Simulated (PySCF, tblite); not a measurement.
# C2H10AlGe2NO3, a small molecule taken as a stand-in for a surface group (C site with back bonds [GeH3], [GeH3], O[Al](O)O): infrared bands, NMR shifts and core binding energies, part 2 of 2

tblite 0.8.0 and PySCF 2.14.0. Atoms count from 0, parts from 1.

## (4) Shielding tensors: PBE0/pcSseg-1

The job: settings as JSON, then the geometry in Å.

```
{"job": {"kind": "nmr", "xc": "PBE0", "basis": "pcSseg-1"}, "charge": 0, "multiplicity": 1}
C      0.144264    -0.491028     0.170708
Ge     1.040228    -2.226621    -0.096730
Ge    -1.756686    -0.599971     0.809879
O      0.934209     0.012664     1.222854
Al     0.712473     1.662786     0.672886
O      1.893305     2.786198     0.468644
O     -0.910767     2.034168     0.979676
N      0.222429     0.442117    -0.874330
C     -0.160323     0.267683    -2.068515
H      0.472538    -3.063173    -1.224025
H      0.923690    -2.997785     1.173381
H      2.478532    -1.949960    -0.393809
H     -2.692532     0.141501    -0.103409
H     -1.868879    -0.214188     2.241470
H     -2.167285    -2.062553     0.710741
H      2.788298     3.047174     0.327408
H     -1.415563     2.815558     1.163218
H     -0.561105    -0.685444    -2.409871
H     -0.076827     1.080874    -2.770177
```

Level: GIAO PBE0/pcSseg-1 NMR shielding, non-relativistic, gas phase.

Output:

```text
coarse grid: 76928 points
cycle   1  E = -4757.3018728517  dE =  5.989e-02  |g| = 1.749e+00  |ddm| = 4.350e+00
cycle   2  E = -4756.1098889502  dE =  1.192e+00  |g| = 2.853e+00  |ddm| = 3.401e+00
cycle   3  E = -4757.5982748899  dE = -1.488e+00  |g| = 6.303e-01  |ddm| = 3.023e+00
cycle   4  E = -4757.6738229582  dE = -7.555e-02  |g| = 1.653e-01  |ddm| = 6.004e-01
cycle   5  E = -4757.6774929677  dE = -3.670e-03  |g| = 7.203e-02  |ddm| = 1.751e-01
cycle   6  E = -4757.6783830325  dE = -8.901e-04  |g| = 1.955e-02  |ddm| = 5.979e-02
cycle   7  E = -4757.6784435354  dE = -6.050e-05  |g| = 5.324e-03  |ddm| = 2.185e-02
cycle   8  E = -4757.6784488132  dE = -5.278e-06  |g| = 2.139e-03  |ddm| = 5.534e-03
final grid: 158720 points
cycle   9  E = -4757.6786016099  dE =  2.237e-06  |g| = 3.915e-03  |ddm| = 5.412e-03
cycle  10  E = -4757.6785918041  dE =  9.806e-06  |g| = 7.668e-03  |ddm| = 8.703e-03
cycle  11  E = -4757.6786050301  dE = -1.323e-05  |g| = 4.330e-04  |ddm| = 5.854e-03
cycle  12  E = -4757.6786050665  dE = -3.646e-08  |g| = 4.511e-05  |ddm| = 3.497e-04
cycle  13  E = -4757.6786050669  dE = -3.711e-10  |g| = 1.620e-05  |ddm| = 4.341e-05
converged SCF energy = -4757.6786050669

GIAO shielding tensors (ppm)
atom      isotropic    diamagn.    paramagn.     s11        s22        s33       span
  0 C       98.840     251.422    -152.582     90.349     95.504    110.666     20.317
  1 Ge    1546.184    2754.306   -1208.122   1451.272   1525.716   1661.564    210.292
  2 Ge    1458.596    2754.277   -1295.681   1237.499   1462.796   1675.494    437.995
  3 O      225.798     399.422    -173.624    159.898    215.629    301.867    141.970
  4 Al     510.344     796.784    -286.439    438.383    521.522    571.128    132.744
  5 O      328.411     389.977     -61.565    294.782    312.223    378.229     83.447
  6 O      313.803     389.206     -75.403    280.218    325.690    335.502     55.284
  7 N     -109.910     334.958    -444.868   -308.418   -203.307    181.997    490.415
  8 C       39.139     254.570    -215.430    -47.587     23.198    141.807    189.394
  9 H       27.516      29.144      -1.627     20.585     22.877     39.088     18.504
 10 H       27.731      29.083      -1.353     20.982     23.661     38.549     17.567
 11 H       28.145      29.225      -1.081     21.244     23.918     39.272     18.028
 12 H       27.829      29.671      -1.843     21.744     23.961     37.781     16.037
 13 H       27.106      29.154      -2.048     20.532     23.537     37.249     16.717
 14 H       27.300      29.621      -2.320     20.147     24.387     37.368     17.221
 15 H       29.570      32.849      -3.280     20.781     21.354     46.574     25.793
 16 H       30.662      32.455      -1.794     21.908     23.757     46.319     24.410
 17 H       24.354      31.607      -7.253     20.520     23.620     28.922      8.402
 18 H       24.688      30.185      -5.497     22.415     23.289     28.360      5.944
```

It took 91 s on 1 thread of Arm Neoverse V2, shared host; peak memory 1.3 GiB.

Shifts follow as δ = σ(reference) − σ, with reference shieldings (ppm) from runs at the same level and on the same kind of geometry: $^{1}$H TMS 31.72, $^{13}$C TMS 186.9, $^{15}$N NH3 267.7, $^{17}$O H2O 336.1, $^{73}$Ge GeMe4 1331, $^{27}$Al AlH4- 490.0. The references are single molecules in the gas phase, so shifts against H2O, NH3, PH3, H3PO4 or CFCl3 are not on the usual liquid scales and can be off by tens of ppm. Shifts against hydride references such as AlH4− lie on their own scale.

| atoms | environment | σ (ppm) | δ (ppm) |
| --- | --- | --- | --- |
| C8 | carbon bonded to N, 2 H | 39.1 | 147.8 |
| C0 |  | 98.8 | 88.1 |
| H17 | hydrogen on a carbon bonded to N | 24.35 | 7.36 |
| H18 | hydrogen on a carbon bonded to N | 24.69 | 7.03 |
| H13 | hydrogen on a germanium bonded to C | 27.11 | 4.61 |
| H14 | hydrogen on a germanium bonded to C | 27.30 | 4.42 |
| H9 | hydrogen on a germanium bonded to C | 27.52 | 4.20 |
| H10 | hydrogen on a germanium bonded to C | 27.73 | 3.99 |
| H12 | hydrogen on a germanium bonded to C | 27.83 | 3.89 |
| H11 | hydrogen on a germanium bonded to C | 28.14 | 3.57 |
| H15 | hydrogen on an oxygen bonded to Al | 29.57 | 2.15 |
| H16 | hydrogen on an oxygen bonded to Al | 30.66 | 1.06 |
| Ge2 | germanium bonded to C, 3 H | 1459 | -128 |
| Ge1 | germanium bonded to C, 3 H | 1546 | -215 |
| O3 | oxygen bonded to C, Al | 225.8 | 110.3 |
| O6 | oxygen bonded to Al, H | 313.8 | 22.3 |
| O5 | oxygen bonded to Al, H | 328.4 | 7.7 |
| Al4 |  | 510.3 | -20.4 |
| N7 | nitrogen bonded to 2 C, Al | -109.9 | 377.6 |

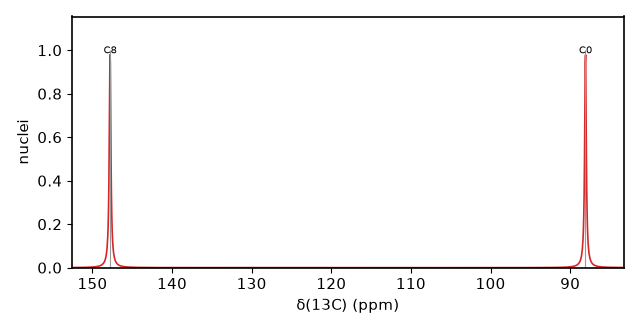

$^{13}$C lines at the computed shifts, without couplings. Lines are broadened to a width of 0.24 ppm (Lorentzian).

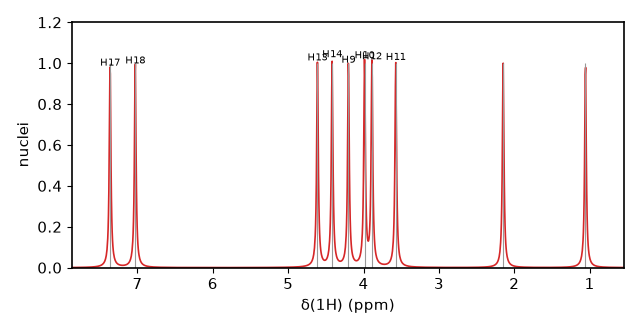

$^{1}$H lines at the computed shifts, without couplings. Lines are broadened to a width of 0.03 ppm (Lorentzian).

The run also stored atomic charges by several schemes (e):

| atoms | Mulliken | IAO | Hirshfeld | ESP fit |
| --- | --- | --- | --- | --- |
| C0 | -0.28 | -0.14 | -0.04 | 0.18 |
| Ge1 | 0.39 | 0.49 | 0.29 | 0.22 |
| Ge2 | 0.44 | 0.50 | 0.28 | 0.30 |
| O3 | -0.66 | -0.70 | -0.32 | -0.62 |
| Al4 | 1.24 | 1.29 | 0.55 | 1.34 |
| O5 | -0.65 | -0.83 | -0.41 | -0.99 |
| O6 | -0.68 | -0.84 | -0.37 | -0.88 |
| N7 | -0.52 | -0.21 | -0.07 | -0.35 |
| C8 | 0.07 | -0.11 | 0.04 | -0.04 |

Hirshfeld charges:

C0 -0.04; Ge1 0.29; Ge2 0.28; O3 -0.32; Al4 0.55; O5 -0.41; O6 -0.37; N7 -0.07; C8 0.04; H9 -0.08; H10 -0.06; H11 -0.07; H12 -0.08; H13 -0.06; H14 -0.10; H15 0.17; H16 0.16; H17 0.07; H18 0.07

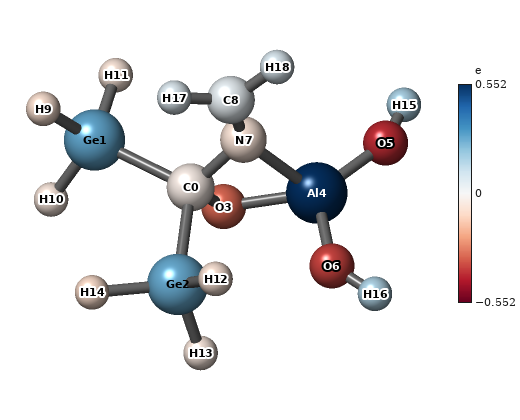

Hirshfeld charges, as colours on the atoms.

Mayer bond orders: C0–Ge1 0.77, C0–Ge2 0.68, C0–O3 0.85, O3–Al4 0.78, Al4–O5 0.96, Al4–O6 0.83, C0–N7 0.80, N7–C8 1.86, Al4–N7 0.33.

Ring of atoms C0, O3, Al4, N7: NICS(0) -5.8, NICS(1) -2.3, NICS(1)zz -4.5 ppm (means of both faces).

## (5) X-ray photoelectron lines: SCAN, X2C

Same as in step 4 but for these lines:

```diff
@@ -1,2 +1,2 @@
-{"job": {"kind": "nmr", "xc": "PBE0", "basis": "pcSseg-1"}, "charge": 0, "multiplicity": 1}
+{"job": {"kind": "xps", "holes": 2}, "charge": 0, "multiplicity": 1}
 C      0.144264    -0.491028     0.170708
```

Level: delta-SCF UKS SCAN, pcX-2 on the ionised atom, pcseg-1 elsewhere, spin-free X2C.

Output:

```text
ground state, core basis on atom 0 (C), 237 functions
  cycle   1  E = -4793.19114656  |g| = 1.27e+00
  cycle   2  E = -4790.58838404  |g| = 3.24e+00
  cycle   3  E = -4793.34158403  |g| = 7.98e-01
  cycle   4  E = -4793.49512995  |g| = 1.74e-01
  cycle   5  E = -4793.49967677  |g| = 1.17e-01
  cycle   6  E = -4793.50228836  |g| = 3.17e-02
  cycle   7  E = -4793.50252683  |g| = 1.52e-02
  cycle   8  E = -4793.50258064  |g| = 5.24e-03
  cycle   9  E = -4793.50258310  |g| = 1.57e-03
  cycle  10  E = -4793.50258417  |g| = 4.71e-04
  E(ground) = -4793.81835986 Eh
hole in C 1s of atom 0
  cycle   1  E = -4782.16971282  |g| = 1.53e+00
  cycle   2  E = -4778.59094053  |g| = 3.13e+00
  cycle   3  E = -4782.56144574  |g| = 7.04e-01
  cycle   4  E = -4782.65200916  |g| = 5.59e-01
  cycle   5  E = -4782.76894453  |g| = 1.26e-01
  cycle   6  E = -4782.77399445  |g| = 6.47e-02
  cycle   7  E = -4782.77573287  |g| = 1.64e-02
  cycle   8  E = -4782.77583565  |g| = 9.76e-03
  cycle   9  E = -4782.77588039  |g| = 3.46e-03
  cycle  10  E = -4782.77588901  |g| = 1.92e-03
  cycle  11  E = -4782.77588959  |g| = 8.40e-04
  cycle  12  E = -4782.77589166  |g| = 4.62e-04
  E(ion) = -4783.08962897 Eh   <S^2> = 0.7768   hole on atom = 1.000   binding energy = 291.944 eV
ground state, core basis on atom 3 (O), 237 functions
  cycle   1  E = -4793.52707677  |g| = 9.97e-02
  cycle   2  E = -4793.52606679  |g| = 8.44e-02
  cycle   3  E = -4793.52659193  |g| = 6.57e-02
  cycle   4  E = -4793.52739571  |g| = 7.25e-03
  cycle   5  E = -4793.52740758  |g| = 3.44e-03
  cycle   6  E = -4793.52740961  |g| = 4.50e-04
  E(ground) = -4793.84045510 Eh
hole in O 1s of atom 3
  cycle   1  E = -4772.96275324  |g| = 2.23e+00
  cycle   2  E = -4772.18845675  |g| = 2.36e+00
  cycle   3  E = -4773.64710725  |g| = 5.98e-01
  cycle   4  E = -4773.67347752  |g| = 5.09e-01
  cycle   5  E = -4773.80070953  |g| = 1.29e-01
  cycle   6  E = -4773.80653607  |g| = 6.20e-02
  cycle   7  E = -4773.80814576  |g| = 1.08e-02
  cycle   8  E = -4773.80818741  |g| = 5.57e-03
  cycle   9  E = -4773.80820682  |g| = 1.76e-03
  cycle  10  E = -4773.80820801  |g| = 7.14e-04
  cycle  11  E = -4773.80820828  |g| = 2.95e-04
  E(ion) = -4774.12161812 Eh   <S^2> = 0.7625   hole on atom = 1.000   binding energy = 536.577 eV
```

It took 44 s on 1 thread of Arm Neoverse V2, shared host; peak memory 0.92 GiB.

The holes in one table. −ε is the ground-state orbital energy:

| hole | stands for | environment | ΔSCF (eV) | −ε (eV) | ⟨S²⟩ |
| --- | --- | --- | --- | --- | --- |
| C1s on C0 | C0 |  | 291.94 | 276.0 | 0.777 |
| O1s on O3 | O3 | oxygen bonded to C, Al | 536.58 | 515.6 | 0.762 |

## (6) Nuclear shieldings: B97-2/pcSseg-1

Same as in step 5 but for these lines:

```diff
@@ -1,2 +1,2 @@
-{"job": {"kind": "xps", "holes": 2}, "charge": 0, "multiplicity": 1}
+{"job": {"kind": "nmr", "xc": "B97-2", "basis": "pcSseg-1", "pop": true}, "charge": 0, "multiplicity": 1}
 C      0.144264    -0.491028     0.170708
```

Method: GIAO B97-2/pcSseg-1 NMR shielding, non-relativistic, gas phase.

Output:

```text
coarse grid: 76928 points
cycle   1  E = -4759.2932624093  dE =  4.722e-02  |g| = 1.687e+00  |ddm| = 4.327e+00
cycle   2  E = -4757.2386929713  dE =  2.055e+00  |g| = 3.184e+00  |ddm| = 3.728e+00
cycle   3  E = -4759.4899448619  dE = -2.251e+00  |g| = 9.138e-01  |ddm| = 3.483e+00
cycle   4  E = -4759.6662590561  dE = -1.763e-01  |g| = 1.869e-01  |ddm| = 7.720e-01
cycle   5  E = -4759.6723476586  dE = -6.089e-03  |g| = 1.038e-01  |ddm| = 2.340e-01
cycle   6  E = -4759.6741404028  dE = -1.793e-03  |g| = 2.858e-02  |ddm| = 8.890e-02
cycle   7  E = -4759.6742730943  dE = -1.327e-04  |g| = 7.779e-03  |ddm| = 2.957e-02
cycle   8  E = -4759.6742847870  dE = -1.169e-05  |g| = 3.522e-03  |ddm| = 9.920e-03
cycle   9  E = -4759.6742874525  dE = -2.665e-06  |g| = 1.180e-03  |ddm| = 3.839e-03
final grid: 158720 points
cycle  10  E = -4759.6744069855  dE =  6.439e-07  |g| = 2.264e-03  |ddm| = 4.331e-03
cycle  11  E = -4759.6744032421  dE =  3.743e-06  |g| = 4.657e-03  |ddm| = 5.339e-03
cycle  12  E = -4759.6744081385  dE = -4.896e-06  |g| = 2.276e-04  |ddm| = 3.603e-03
cycle  13  E = -4759.6744081489  dE = -1.038e-08  |g| = 4.344e-05  |ddm| = 2.302e-04
cycle  14  E = -4759.6744081492  dE = -2.965e-10  |g| = 1.256e-05  |ddm| = 3.985e-05
converged SCF energy = -4759.6744081492

GIAO shielding tensors (ppm)
atom      isotropic    diamagn.    paramagn.     s11        s22        s33       span
  0 C       98.525     251.651    -153.126     90.130     95.570    109.876     19.746
  1 Ge    1536.506    2755.379   -1218.873   1442.994   1518.765   1647.757    204.763
  2 Ge    1450.629    2755.308   -1304.679   1234.507   1455.761   1661.619    427.113
  3 O      227.880     399.861    -171.981    163.410    219.994    300.237    136.827
  4 Al     518.365     796.842    -278.477    447.797    529.595    577.702    129.905
  5 O      329.593     390.214     -60.621    296.893    312.904    378.982     82.089
  6 O      314.725     389.653     -74.929    281.481    325.011    337.681     56.201
  7 N     -102.218     335.003    -437.220   -294.957   -194.369    182.673    477.630
  8 C       41.849     254.627    -212.777    -43.219     27.580    141.187    184.406
  9 H       27.655      29.328      -1.673     20.792     23.056     39.118     18.326
 10 H       27.887      29.250      -1.363     21.200     23.856     38.605     17.405
 11 H       28.291      29.423      -1.132     21.461     24.125     39.288     17.827
 12 H       27.968      29.871      -1.903     21.935     24.149     37.820     15.885
 13 H       27.263      29.323      -2.060     20.742     23.745     37.301     16.559
 14 H       27.448      29.758      -2.310     20.355     24.535     37.452     17.097
 15 H       29.751      32.972      -3.221     21.007     21.583     46.663     25.656
 16 H       30.842      32.614      -1.772     22.132     23.991     46.403     24.271
 17 H       24.510      31.794      -7.284     20.755     23.772     29.002      8.248
 18 H       24.848      30.345      -5.497     22.578     23.453     28.513      5.934
```

It took 90 s on 1 thread of Arm Neoverse V2, shared host; peak memory 1.3 GiB.

In short: σ C8 41.8, C0 98.5, Ge2 1451, Ge1 1537, H17 24.51, H18 24.85 ppm.

## (7) Run by run: NMR shifts

Shifts (ppm) of some atoms, chosen among heavy atoms and hydrogens apart, with basis size and wall time:

| run | C8 | H15 | H16 | O3 | O6 | O5 | N7 | functions | time |
| --- | --- | --- | --- | --- | --- | --- | --- | --- | --- |
| PBE0/pcSseg-1 | 147.8 | 2.15 | 1.06 | 110.3 | 22.3 | 7.7 | 377.6 | 258 | 91 s |
| B97-2/pcSseg-1 | 144.3 | 2.07 | 0.98 | 105.3 | 18.5 | 3.6 | 367.2 | 258 | 90 s |

## (8) What came out

This closing draws on all 2 parts.

| quantity | value |
| --- | --- |
| strongest single infrared mode (GFN2-xTB) | 737 cm⁻¹ |
| $^{13}$C shifts against TMS (PBE0/pcSseg-1) | 147.8, 88.1 ppm |
| $^{1}$H shifts against TMS (PBE0/pcSseg-1) | 7.36, 7.03, 4.61, 4.42, 4.20, 3.99, 3.89, 3.57, 2.15, 1.06 ppm |
| $^{73}$Ge shifts against GeMe4 (PBE0/pcSseg-1) | -128, -215 ppm |
| $^{17}$O shifts against H2O (PBE0/pcSseg-1) | 110.3, 22.3, 7.7 ppm |
| $^{27}$Al shifts against AlH4- (PBE0/pcSseg-1) | -20.4 ppm |
| $^{15}$N shifts against NH3 (PBE0/pcSseg-1) | 377.6 ppm |
| C1s binding energies, SCAN/pcX-2 (standing for 1 of 2 atoms) | C0 291.94 eV |
| O1s binding energies, SCAN/pcX-2 (standing for 1 of 3 atoms) | O3 536.58 eV |
| range of the shift of N7 | 367.2 to 377.6 ppm |

On relaxing, metal atoms bound new neighbours (Al4–N7). No mode is imaginary at GFN2-xTB; the softest lies at 62 cm⁻¹. At PBE0/pcSseg-1: The largest span, 490 ppm, is at N7, where the paramagnetic term is -445 ppm. Among the atoms with a shift in every run: Across the 2 runs the shift of N7 moves most, between 367.2 (B97-2/pcSseg-1) and 377.6 ppm (PBE0/pcSseg-1). Spin-orbit coupling is left out, which matters for shieldings and couplings at and beside the heavy atoms. A capped cluster stands for the solid here, so long-range fields and strain are missing, and bands or shifts of the capping hydrogens have no counterpart in it.
